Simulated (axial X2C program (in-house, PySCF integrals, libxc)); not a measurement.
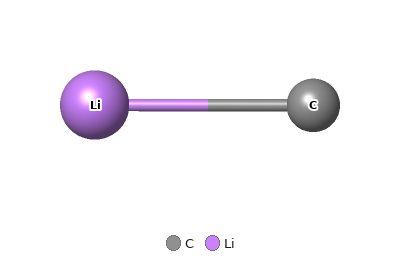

Figure 1. The molecule at the reference distance of 2.301 Å.

## CLi⁺: relativistic diatomic calculation

CLi⁺, single determinant with Ω = 2. Computed at this level: PW91, two-component X2C with atomic mean-field Coulomb and Gaunt terms, C dyall-v4z, Li dyall-v4z (cores contracted) (axial X2C program (in-house, PySCF integrals, libxc)).

Input:
```
{"zs": [6, 3], "q": 1, "bas": ["dyall-v4z", "dyall-v4z"], "levels": ["PBE0", "HF", "PBE", "PW91"], "cc": false, "r0": 1.91, "npts": 10, "nst": 2, "ntry": 6}
```

The line is the task of a batch: nuclear charges, charge, bases, the levels to run, a first guess of the distance and further settings. This report covers PW91 with spin-orbit coupling. The log is that of the reference distance 2.301 Å.

Launched within a batch (the task file carries these settings):
```bash
python <driver script> task.json out
```

Log:
```
two-component X2C + atomic mean field  PW91
basis functions 153  fitting functions 652  grid points 4363
iter        total energy     max residual
   1        -45.128554698     5.15e-02
   2        -45.129236860     6.77e-04
   3        -45.129238568     2.26e-04
   4        -45.129239147     8.36e-05
   5        -45.129239164     1.82e-05
   6        -45.129239164     1.57e-06
converged
one-electron -66.33493903  Coulomb 23.92968225  exact exchange 0.00000000  xc functional -6.86196829  nuclear repulsion 4.13958705  atomic mean-field constant -0.00160115
```

The points of the curve:

```csv
R (Å),E (hartree),"dipole (D; origin at the first atom, positive when the second is positive)",highest filled (eV),lowest empty (eV)
2.002,−45.124841,8.05,−12.83,−12.83
2.094,−45.127410,8.48,−12.64,−12.64
2.163,−45.128502,8.81,−12.50,−12.50
2.232,−45.129071,9.14,−12.36,−12.37
2.301,−45.129239,9.47,−12.23,−12.24
2.381,−45.129063,9.87,−12.08,−12.09
2.462,−45.128601,10.27,−11.94,−11.94
2.566,−45.127724,10.79,−11.76,−11.76
2.692,−45.126406,11.43,−11.55,−11.55
2.876,−45.124300,12.37,−11.26,−11.26
```

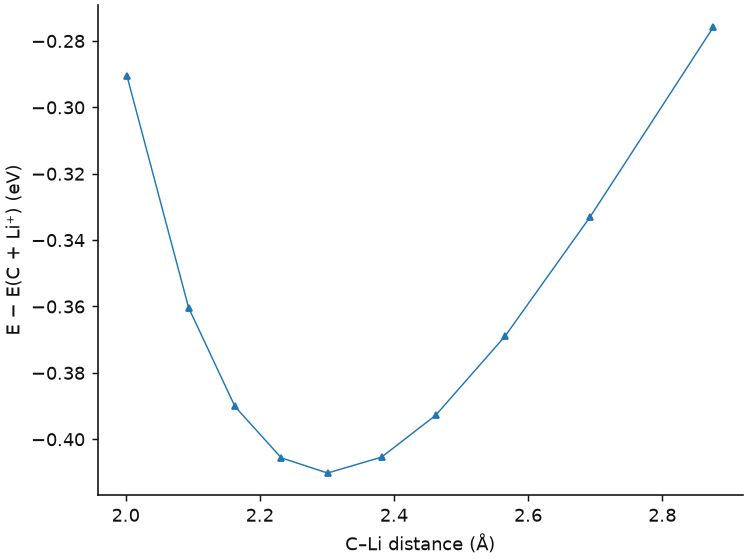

Figure 2. Energy at 10 bond lengths, for one set of occupations held fixed; the line joins the points. A polynomial of degree 6 through 9 points gives rₑ = 2.302 Å, ωₑ = 322.2 cm⁻¹, ωₑxₑ = 6.9 cm⁻¹ and Bₑ = 0.7185 cm⁻¹. The minimum lies 0.41 eV below C + Li⁺, each computed as one determinant at the same level.

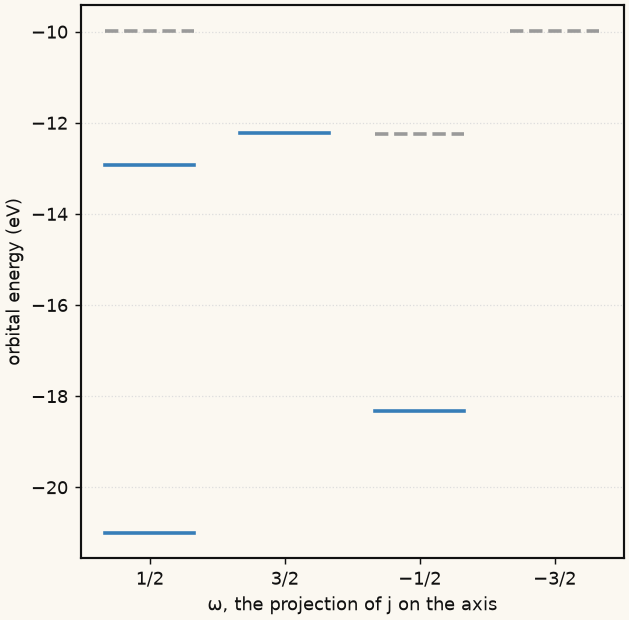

Figure 3. Orbital energies near the frontier at 2.30 Å, filled (solid) and empty (dashed). The highest filled spinor (3/2; 92 % C p, 3 % Li d) lies at −12.23 eV, the lowest empty one (−1/2; 92 % C p, 3 % Li d) at −12.24 eV.

Results in brief:

- outcome: converged
- bond length rₑ: 2.302 Å
- ωₑ: 322.2 cm⁻¹
- energy at the minimum: −45.12924 hartree
- depth below the fragments: 0.41 eV
- hardware: 1 thread of Arm Neoverse N1, 54 GiB of memory available, shared host
- wall time: 4.4 s
- peak memory: 0.28 GiB

Remarks:

To bear in mind: the highest filled and lowest empty levels coincide, as for a half-filled degenerate pair.
